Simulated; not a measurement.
# TlGe3: which structure is lowest, part 2 of 3

Which of 2 starting structures gives the lowest energy for TlGe3? Each is relaxed alike.

DFT PBE, scalar-relativistic, plane waves, PAW. Earlier steps stand in the parts before.

### 6 Quick check of gap, pressure and forces (candidate B)

input.yaml reads:

```yaml
crystal:
  lattice:
    - [5.5463483491, 0.0, 0.0]
    - [0.0, 5.5463483491, 0.0]
    - [0.0, 0.0, 5.5463483491]
  atoms:
    - { symbol: Tl, position: [0.0, 0.0, 0.0] }
    - { symbol: Tl, position: [0.5, 0.5, 0.5] }
    - { symbol: Ge, position: [0.0, 0.5, 0.25] }
    - { symbol: Ge, position: [0.0, 0.5, 0.75] }
    - { symbol: Ge, position: [0.25, 0.0, 0.5] }
    - { symbol: Ge, position: [0.75, 0.0, 0.5] }
    - { symbol: Ge, position: [0.5, 0.75, 0.0] }
    - { symbol: Ge, position: [0.5, 0.25, 0.0] }
basis:
  ecutwfc: 420
kpoints:
  mp_grid: { grid: [4, 4, 4] }
hamiltonian:
  xc: pbe
scf:
  occupations: { method: gaussian, width: 0.1 }
  lower_state_search: "off"
output:
  forces: true
  stress: true
  eigenvalues: true
```

The run is started by

```bash
$ dft run input.yaml --threads 1 --pin off --max-ram 2560MiB --backend cpu --events-out ev --progress --plain --runs-dir out
```

What it wrote, shortened:

```text
[...]
SCF converged after 7 iterations
Free energy (F): -48654.419181 eV
[...]
E sigma→0 (E₀):  -48654.409944 eV
Entropy (-TS):   -0.018475 eV (-2.309 meV/atom)
Fermi energy:    10.964909 eV
[...]
--- Forces (eV/Å), atoms counted from 1 ---
  atom   1  Tl     0.00000000     0.00000000     0.00000000
  atom   2  Tl     0.00000000    -0.00000000    -0.00000000
  atom   3  Ge     0.00000000    -0.00000000     0.00000000
[...]
  atom   5  Ge     0.00000000    -0.00000000    -0.00000000
  atom   6  Ge     0.00000000     0.00000000     0.00000000
  atom   7  Ge     0.00000000    -0.00000000     0.00000000
  atom   8  Ge    -0.00000000     0.00000000     0.00000000
[...]
--- Stress (GPa, compression-positive) ---
        4.224385       0.000000       0.000000
        0.000000       4.224385       0.000000
        0.000000       0.000000       4.224385
  P = ⅓ Tr σ = 4.2244 GPa (42.244 kbar)
--- Band table (eV; the first three rows and the last of 10) ---
[...]
```

Wall time 8.1 s (1 thread of Arm Neoverse V1, shared host); peak memory 0.44 GiB.

Read-out: pressure 4.2 GPa, largest force 0.00 eV/Å, gap on this mesh none (metal). With stress or forces this large, a rough relaxation on a coarse mesh goes ahead of the careful one.

### 7 Rough relaxation on the coarse mesh (candidate B)

input.yaml, as its differences from that of step 6:

```diff
@@ -27 +27,6 @@
   eigenvalues: true
+relax:
+  adjacent_minimum: "off"
+  f_tol: 0.04
+  max_steps: 70
+  cell: { stress_tol: 0.4 }
```

The run is started by

```bash
$ dft run input.yaml --threads 1 --pin off --max-ram 2560MiB --backend cpu --events-out ev --progress --plain --runs-dir out
```

What it wrote:

```text
Warning: RAYON_NUM_THREADS=1 ignored (pool sized by the plan → 1); use --threads N
[... 9 set-up lines as earlier in the session ...]
Crystal: 8 atoms, lattice volume = 170.617 Å³
Basis set: ecut = 420 eV, 3287 PW (Γ), exchange–correlation on 80×80×80 points (8 copies of the dense FFT grid, shifted against one another)
Bands: 66, of which v1, the nominal top of the filled ones, is band 55 counted from 1 (54 counted from 0)
[... 1 set-up line as earlier in the session ...]
Space group: Pm-3n (ITA 223), of the structure as read, at distance tolerance 5.5e-5 Å
k-points: 10 of 64
[... 8 set-up lines as earlier in the session ...]
SCF iter   1: F=—  HF=-48654.423840 eV  |F-HF|=—  |Δ(HF+E_count)|=         —  Δρ=1.40e-3  dr2=5.10e-3  ethr=1.77e-3  ⟨swp⟩=6.1  Hψ=2381  notcnv=0  defer=2
preconditioner: auto → Kerker (q_TF=auto, 2.536 Å⁻¹)  [metal: Δε(μ)=0.061 eV  Ē_g=19.519 eV  σ=0.100 eV  W_gap=0.32  n_scr=56 (ndim 8)  ℏωp=29.8 eV  f_vac=0.000  D(μ)=3.65/eV (n_scr^D=26)]
SCF iter   2: F=—  HF=-48654.419762 eV  |F-HF|=—  |Δ(HF+E_count)|=   4.08e-3  Δρ=9.94e-4  dr2=2.35e-3  ethr=4.63e-6  ⟨swp⟩=2.0  Hψ=1099  notcnv=0  defer=3
SCF iter   3: F=—  HF=-48654.419519 eV  |F-HF|=—  |Δ(HF+E_count)|=   2.43e-4  Δρ=4.83e-4  dr2=3.89e-4  ethr=2.14e-6  ⟨swp⟩=2.0  Hψ=1183  notcnv=0  defer=3
SCF iter   4: F=—  HF=-48654.419086 eV  |F-HF|=—  |Δ(HF+E_count)|=   4.33e-4  Δρ=2.09e-4  dr2=4.45e-5  ethr=3.54e-7  ⟨swp⟩=2.0  Hψ=1171  notcnv=0  defer=3
SCF iter   5: F=—  HF=-48654.419181 eV  |F-HF|=—  |Δ(HF+E_count)|=   9.44e-5  Δρ=5.26e-5  dr2=4.90e-6  ethr=4.04e-8  ⟨swp⟩=2.0  Hψ=1164  notcnv=0  defer=3
SCF iter   6: F=—  HF=-48654.419181 eV  |F-HF|=—  |Δ(HF+E_count)|=   2.24e-7  Δρ=8.66e-6  dr2=1.40e-7  ethr=4.46e-9  ⟨swp⟩=2.0  Hψ=775  notcnv=0  defer=3
SCF iter   7: F=-48654.419181 eV  HF=-48654.419181 eV  |F-HF|=2.45e-8  |Δ(HF+E_count)|=   1.75e-8  Δρ=4.03e-6  dr2=1.35e-8  ethr=9.09e-11  ⟨swp⟩=7.9  Hψ=2461  notcnv=0
SCF 1 converged in 7 iterations: F = -48654.419181 eV  dr2 = 1.35e-8
relax step   1: F+E_penalty+E_count = -48654.41918102 eV  Δ(F+E_penalty+E_count) = +0.000e0 eV  max|allowed force component| = 1.301e-17 eV/Å  Δτ_max = 0.0000 Å  P = +4.224 GPa  Ω = 170.617 Å³  (7 SCF iters, dr2 threshold 1.00e-7 eV, accepted)
Crystal: 8 atoms, lattice volume = 190.002 Å³
Basis set: ecut = 420 eV, 3743 PW (Γ), exchange–correlation on 80×80×80 points (8 copies of the dense FFT grid, shifted against one another)
[... 2 set-up lines as earlier in the session ...]
iter 1 solved again at ethr=7.21e-6 eV; its pass at ethr=3.10e-3 eV (dr2=7.93e-3 eV) is discarded
SCF iter   1: F=—  HF=-48654.533688 eV  |F-HF|=—  |Δ(HF+E_count)|=         —  Δρ=1.91e-3  dr2=8.63e-3  ethr=7.21e-6  ⟨swp⟩=2.0  Hψ=3243  notcnv=0
preconditioner: auto → Resta (q_TF=auto, 2.491 Å⁻¹)  ε∞=3.2  [insulator: Δε(μ)=0.157 eV  Ē_g=19.236 eV  σ=0.100 eV  W_gap=0.72  n_scr=56 (ndim 8)  ℏωp=28.3 eV  f_vac=0.000  D(μ)=3.69/eV (n_scr^D=18)  ε∞_Penn≈3.2]
SCF iter   2: F=—  HF=-48654.531905 eV  |F-HF|=—  |Δ(HF+E_count)|=   1.78e-3  Δρ=1.09e-3  dr2=2.02e-3  ethr=7.21e-6  ⟨swp⟩=2.0  Hψ=901  notcnv=0
SCF iter   3: F=—  HF=-48654.531677 eV  |F-HF|=—  |Δ(HF+E_count)|=   2.28e-4  Δρ=2.58e-4  dr2=1.18e-4  ethr=1.84e-6  ⟨swp⟩=3.0  Hψ=1209  notcnv=0
SCF iter   4: F=—  HF=-48654.531855 eV  |F-HF|=—  |Δ(HF+E_count)|=   1.78e-4  Δρ=7.47e-5  dr2=7.25e-6  ethr=1.07e-7  ⟨swp⟩=2.0  Hψ=1209  notcnv=0
SCF iter   5: F=—  HF=-48654.531852 eV  |F-HF|=—  |Δ(HF+E_count)|=   2.28e-6  Δρ=2.48e-5  dr2=1.16e-6  ethr=7.27e-10  ⟨swp⟩=5.9  Hψ=2709  notcnv=0
SCF iter   6: F=-48654.531853 eV  HF=-48654.531853 eV  |F-HF|=2.02e-9  |Δ(HF+E_count)|=   3.43e-7  Δρ=2.24e-6  dr2=8.01e-9  ethr=7.27e-10  ⟨swp⟩=4.2  Hψ=1944  notcnv=0
SCF 2 converged in 6 iterations: F = -48654.531853 eV  dr2 = 8.01e-9
relax step   2: F+E_penalty+E_count = -48654.53185275 eV  Δ(F+E_penalty+E_count) = -1.127e-1 eV  max|allowed force component| = 6.765e-17 eV/Å  Δτ_max = 0.0000 Å  P = -1.702 GPa  Ω = 190.002 Å³  energy of the carried Pulay correction = -4.498e-3 eV  (6 SCF iters, dr2 threshold 8.00e-7 eV, accepted)
Crystal: 8 atoms, lattice volume = 183.999 Å³
Basis set: ecut = 420 eV, 3695 PW (Γ), exchange–correlation on 80×80×80 points (8 copies of the dense FFT grid, shifted against one another)
iter 1 solved again at ethr=4.79e-7 eV; its pass at ethr=3.10e-3 eV (dr2=5.26e-4 eV) is discarded
SCF iter   1: F=—  HF=-48654.570081 eV  |F-HF|=—  |Δ(HF+E_count)|=         —  Δρ=5.25e-4  dr2=5.66e-4  ethr=4.79e-7  ⟨swp⟩=2.0  Hψ=3233  notcnv=0
preconditioner: auto → Resta (q_TF=auto, 2.504 Å⁻¹)  ε∞=3.2  [insulator: Δε(μ)=0.110 eV  Ē_g=19.270 eV  σ=0.100 eV  W_gap=0.54  n_scr=56 (ndim 8)  ℏωp=28.7 eV  f_vac=0.000  D(μ)=3.60/eV (n_scr^D=18)  ε∞_Penn≈3.2]
SCF iter   2: F=—  HF=-48654.570187 eV  |F-HF|=—  |Δ(HF+E_count)|=   1.05e-4  Δρ=2.99e-4  dr2=1.34e-4  ethr=4.79e-7  ⟨swp⟩=2.0  Hψ=882  notcnv=0
SCF iter   3: F=—  HF=-48654.570175 eV  |F-HF|=—  |Δ(HF+E_count)|=   1.16e-5  Δρ=6.82e-5  dr2=7.72e-6  ethr=1.22e-7  ⟨swp⟩=3.0  Hψ=1230  notcnv=0
SCF iter   4: F=-48654.570172 eV  HF=-48654.570173 eV  |F-HF|=7.43e-7  |Δ(HF+E_count)|=   2.17e-6  Δρ=2.01e-5  dr2=5.11e-7  ethr=7.27e-10  ⟨swp⟩=2.8  Hψ=2581  notcnv=0
SCF 3 converged in 4 iterations: F = -48654.570172 eV  dr2 = 5.11e-7
relax step   3: F+E_penalty+E_count = -48654.57017202 eV  Δ(F+E_penalty+E_count) = -3.832e-2 eV  max|allowed force component| = 4.915e-17 eV/Å  Δτ_max = 0.0000 Å  P = -0.227 GPa  Ω = 183.999 Å³  energy of the carried Pulay correction = -3.158e-3 eV  (4 SCF iters, dr2 threshold 8.00e-7 eV, accepted)
[... 1 set-up line as earlier in the session ...]
iter 1 solved again at ethr=1.99e-7 eV; its pass at ethr=3.10e-3 eV (dr2=2.19e-4 eV) is discarded
SCF iter   1: F=—  HF=-48654.550476 eV  |F-HF|=—  |Δ(HF+E_count)|=         —  Δρ=1.38e-3  dr2=8.01e-5  ethr=1.99e-7  ⟨swp⟩=2.8  Hψ=3760  notcnv=0
preconditioner: auto → Resta (q_TF=auto, 2.504 Å⁻¹)  ε∞=3.2  [insulator: Δε(μ)=0.110 eV  Ē_g=19.283 eV  σ=0.100 eV  W_gap=0.54  n_scr=56 (ndim 8)  ℏωp=28.7 eV  f_vac=0.000  D(μ)=3.59/eV (n_scr^D=18)  ε∞_Penn≈3.2]
SCF iter   2: F=—  HF=-48654.567834 eV  |F-HF|=—  |Δ(HF+E_count)|=   1.74e-2  Δρ=6.99e-4  dr2=1.97e-5  ethr=7.28e-8  ⟨swp⟩=2.0  Hψ=832  notcnv=0
SCF iter   3: F=—  HF=-48654.573379 eV  |F-HF|=—  |Δ(HF+E_count)|=   5.55e-3  Δρ=1.92e-5  dr2=5.86e-8  ethr=1.79e-8  ⟨swp⟩=2.0  Hψ=832  notcnv=0
SCF iter   4: F=—  HF=-48654.573383 eV  |F-HF|=—  |Δ(HF+E_count)|=   3.63e-6  Δρ=3.08e-6  dr2=9.18e-9  ethr=4.65e-12  ⟨swp⟩=5.3  Hψ=2675  notcnv=0
SCF iter   5: F=-48654.573383 eV  HF=-48654.573383 eV  |F-HF|=7.06e-10  |Δ(HF+E_count)|=   1.79e-9  Δρ=9.96e-7  dr2=1.14e-9  ethr=4.65e-12  ⟨swp⟩=4.0  Hψ=2095  notcnv=0
SCF 4 converged in 5 iterations: F = -48654.573383 eV  dr2 = 1.14e-9
relax step   4: F+E_penalty+E_count = -48654.57338304 eV  Δ(F+E_penalty+E_count) = -3.211e-3 eV  max|allowed force component| = 4.886e-17 eV/Å  Δτ_max = 0.0000 Å  P = -0.221 GPa  Ω = 183.999 Å³  stress off target by 2.21e-1 GPa  SCF on the basis re-selected at this cell (its energy is not comparable with the rows above)  (5 SCF iters)
basis re-selected at this cell: Δ(F+E_penalty+E_count) = -3.211e-3 eV, ΔP = +0.007 GPa vs the last step (what re-selecting the basis moved, of the pressure what is left beyond the Pulay correction that the steps carried, after the strain that the cell walked since its last selection, with what the two solves' SCF thresholds leave and, on support functions, any second-order correction that the steps lacked; it is no measure of the basis error at this ecutwfc). This SCF's stress stands 2.21e-1 GPa from its target on what of the cell is left free (relax.cell.stress_tol is 4.00e-1 GPa) and its largest allowed force component is 4.89e-17 eV/Å (relax.f_tol is 4.00e-2 eV/Å): within both
SCF converged after 5 iterations
Free energy (F): -48654.573383 eV
Harris-Foulkes:  -48654.573383 eV  (|F-HF|=7.06e-10)
Internal energy: -48654.555431 eV  (E = F + TS)
E sigma→0 (E₀):  -48654.564407 eV
Entropy (-TS):   -0.017952 eV (-2.244 meV/atom)
Fermi energy:    9.836604 eV
--- Per-component energies (eV) ---
  E_band       = -785.895547
  E_kinetic    = 1322.862784
  E_local      = -15259.329441  (includes V_loc(G=0)·N_el)
  E_nonlocal   = 3118.148031
  E_hartree    = 6536.012452
  E_xc         = -911.066714
  E_vxc        = -665.941731  (∫ρ·V_xc dr)
  E_paw        = -32420.838373  (= ΣΔE_a)
  E_vpaw       = -2373.662300  (= ΣTr[D̂ρ^β])
  E_aug_tail   = 0.001943  (compensation charges beyond the density's cutoff)
  E_ewald      = -11040.346113
  E_smearing   = -0.017952  (= −TS)
  E_closure    = -0.000000  (closes the sum)
  Σ components = -48654.573383   (vs F -48654.573383, Δ=0.00e0)
--- Forces (eV/Å), atoms counted from 1 ---
  atom   1  Tl    -0.00000000     0.00000000     0.00000000
  atom   2  Tl    -0.00000000    -0.00000000    -0.00000000
  atom   3  Ge    -0.00000000     0.00000000     0.00000000
  atom   4  Ge     0.00000000    -0.00000000    -0.00000000
  atom   5  Ge     0.00000000    -0.00000000    -0.00000000
  atom   6  Ge    -0.00000000     0.00000000     0.00000000
  atom   7  Ge     0.00000000     0.00000000     0.00000000
  atom   8  Ge    -0.00000000    -0.00000000    -0.00000000
  max |Σ_I F_I| component: 1.62e-17 eV/Å
--- Stress (GPa, compression-positive) ---
       -0.220553      -0.000000      -0.000000
       -0.000000      -0.220553       0.000000
       -0.000000       0.000000      -0.220553
  P = ⅓ Tr σ = -0.2206 GPa (-2.206 kbar)
--- Band table (eV; the first three rows and the last of 10) ---
  k-point 0: bands = ["-15.0902", "-15.0865", "-15.0865", "-15.0496", "-15.0496", "-15.0496", "-15.0432", "-15.0382", "-15.0382", "-15.0382", "-15.0361", "-15.0361", "-15.0341", "-15.0326", "-15.0326", "-15.0326", "-15.0234", "-15.0234", "-15.0234", "-15.0174", "-15.0174", "-14.9917", "-14.9917", "-14.9917", "-14.9913", "-14.9913", "-14.9913", "-14.9495", "-14.9495", "-14.9495", "-1.9861", "-1.7444", "-1.7444", "-1.5398", "-1.5398", "-1.5354", "-1.5354", "-1.5354", "-1.4824", "-1.4824", "-1.4824", "1.6515", "1.6515", "3.0837", "3.0837", "3.0837", "3.1604", "6.5895", "6.7987", "6.7987", "6.7987", "6.8863", "6.8863", "9.2212", "9.2212", "9.2212", "9.9156", "9.9156", "9.9156", "10.1616", "12.5439", "12.5439", "12.5439", "14.2069", "14.2069", "14.2069"]
  k-point 1: bands = ["-15.0887", "-15.0868", "-15.0674", "-15.0497", "-15.0463", "-15.0463", "-15.0424", "-15.0410", "-15.0378", "-15.0378", "-15.0355", "-15.0342", "-15.0331", "-15.0315", "-15.0301", "-15.0301", "-15.0243", "-15.0228", "-15.0228", "-15.0187", "-15.0182", "-14.9985", "-14.9985", "-14.9916", "-14.9916", "-14.9914", "-14.9912", "-14.9697", "-14.9493", "-14.9493", "-1.7276", "-1.7074", "-1.7020", "-1.5628", "-1.5366", "-1.5366", "-1.5272", "-1.5063", "-1.4989", "-1.4989", "-1.4898", "0.6107", "1.8282", "2.5936", "3.2813", "3.2813", "3.9656", "5.4413", "6.4899", "6.4899", "6.8396", "7.0369", "8.3674", "8.4738", "8.4738", "9.9670", "10.1473", "11.0270", "11.1631", "11.1631", "11.7566", "11.7566", "11.8461", "13.2847", "15.4809", "15.7226"]
  k-point 2: bands = ["-15.0877", "-15.0877", "-15.0476", "-15.0476", "-15.0437", "-15.0437", "-15.0379", "-15.0379", "-15.0363", "-15.0363", "-15.0343", "-15.0343", "-15.0276", "-15.0276", "-15.0257", "-15.0257", "-15.0195", "-15.0195", "-15.0180", "-15.0180", "-15.0149", "-15.0149", "-15.0135", "-15.0135", "-14.9918", "-14.9918", "-14.9911", "-14.9911", "-14.9491", "-14.9491", "-1.6388", "-1.6388", "-1.6189", "-1.6189", "-1.5348", "-1.5348", "-1.5181", "-1.5181", "-1.5081", "-1.5081", "-0.7616", "-0.7616", "2.2959", "2.2959", "3.5286", "3.5286", "4.2104", "4.2104", "6.0381", "6.0381", "7.7020", "7.7020", "8.4889", "8.4889", "9.6363", "9.6363", "10.4817", "10.4817", "10.8274", "10.8274", "12.1977", "12.1977", "12.9653", "12.9653", "14.7656", "14.7656"]
  k-point 9: bands = ["-15.0387", "-15.0387", "-15.0387", "-15.0387", "-15.0387", "-15.0387", "-15.0283", "-15.0283", "-15.0283", "-15.0283", "-15.0283", "-15.0283", "-15.0196", "-15.0196", "-15.0196", "-15.0196", "-15.0162", "-15.0162", "-15.0162", "-15.0162", "-15.0162", "-15.0162", "-15.0126", "-15.0126", "-15.0126", "-15.0126", "-15.0126", "-15.0126", "-15.0124", "-15.0124", "-1.5661", "-1.5661", "-1.5661", "-1.5661", "-1.5661", "-1.5661", "-1.5274", "-1.5274", "-1.5274", "-1.5274", "1.2173", "1.2173", "1.2173", "1.2173", "1.2173", "1.2173", "2.4757", "2.4757", "9.8067", "9.8067", "9.8067", "9.8067", "9.8067", "9.8067", "11.5119", "11.5119", "11.5346", "11.5346", "11.5346", "11.5346", "11.5346", "11.5346", "11.9556", "11.9556", "11.9556", "11.9556"]
--- Relaxed structure (3 steps of the walk, 3 accepted, 1 SCFs on fresh bases) ---
  F+E_penalty+E_count = -48654.57338304 eV   max|allowed force component| = 4.886e-17 eV/Å   (the final SCF, on the basis selected at the relaxed cell)
  cell:  # Å, volume = 183.9990 Å³
    - [5.687723251894921, 4.750627196155182e-33, -3.0814879110195774e-33]
    - [1.1555579666323413e-33, 5.687723251894921, 0.0]
    - [-3.0814879110195774e-33, 0.0, 5.687723251894921]
  atoms:
    - { symbol: Tl, position: [2.739963307551083e-35, -2.889169230239509e-35, -2.2878241478891892e-35] }
    - { symbol: Tl, position: [0.5, 0.5, 0.5] }
    - { symbol: Ge, position: [1.6123282433543177e-34, 0.5, 0.25] }
    - { symbol: Ge, position: [2.6034172813331916e-34, 0.5, 0.7499999999999999] }
    - { symbol: Ge, position: [0.25, -1.670654194950702e-34, 0.5] }
    - { symbol: Ge, position: [0.7499999999999999, 6.153613962998405e-35, 0.5] }
    - { symbol: Ge, position: [0.5, 0.7499999999999999, 2.486765378140424e-35] }
    - { symbol: Ge, position: [0.5, 0.25, -6.96294305879317e-36] }
```

Run time: 37 s. Hardware: 1 thread of Arm Neoverse V1, shared host; peak memory 0.45 GiB.

The steps of the relaxation:

| step | E - E(step 1) (eV/cell) | largest force component (eV/Å) | pressure (GPa) | volume (Å³) |
| --- | --- | --- | --- | --- |
| 1 | 0.0000 | 0.0000 | 4.22 | 170.62 |
| 2 | -0.1127 | 0.0000 | -1.70 | 190.00 |
| 3 | -0.1510 | 0.0000 | -0.23 | 184.00 |
| 4 | -0.1542 | 0.0000 | -0.22 | 184.00 |

Step 1 is the start. Step 4 repeats the geometry before it on a plane-wave basis chosen anew for that cell, so its energy need not be comparable with the rows above.

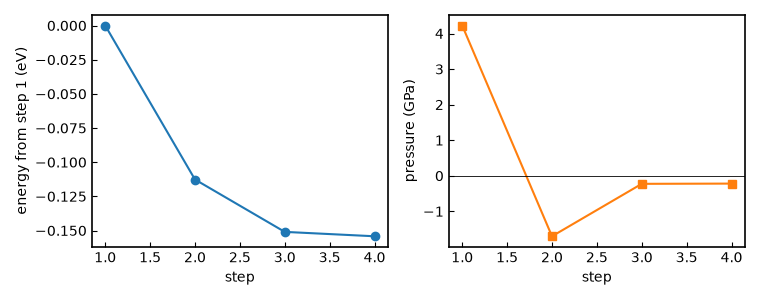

Energy and pressure along the relaxation.

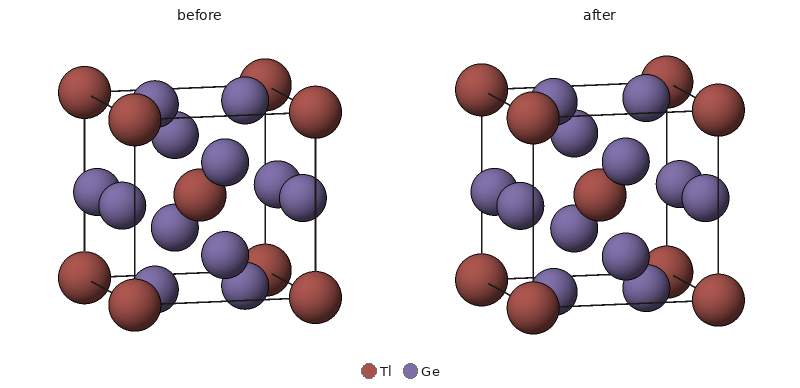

Before and after, at one scale.

|  | before | after | change |
| --- | --- | --- | --- |
| a (Å) | 5.546 | 5.688 | +2.5 % |
| b (Å) | 5.546 | 5.688 | +2.5 % |
| c (Å) | 5.546 | 5.688 | +2.5 % |
| volume (Å³/atom) | 21.33 | 23.00 | +7.8 % |
| shortest distance (Å) | 2.773 | 2.844 | +2.5 % |
| space group (0.01 Å) | Pm-3n | Pm-3n | same |

Forces and stress were held to the start's 48 operations: a distortion of lower symmetry was not tested.

(Part 2 of 3 ends here.)
